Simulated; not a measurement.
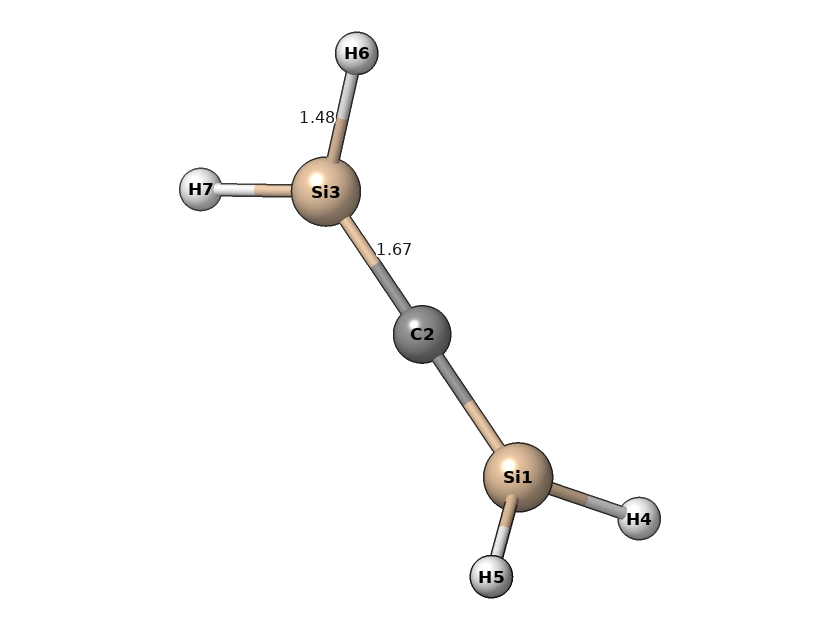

Bond lengths are marked in Å; every bond is drawn as one stick. The geometry was computed by an optimisation with PBE0-D4/def2-TZVP. No frequency run is at hand to confirm it as a minimum.

Which of the marked bonds are single, double, triple or aromatic?

C2–Si3 double; Si3–H6 single.

Write the SMILES.

[SiH2]=C=[SiH2]

Time and hardware: the PBE0-D4/def2-TZVP relaxation behind this (7 atoms in its input) took 27 s on 2 threads of Arm Neoverse V2. The host was shared, so the time is rough. The program was a development build.
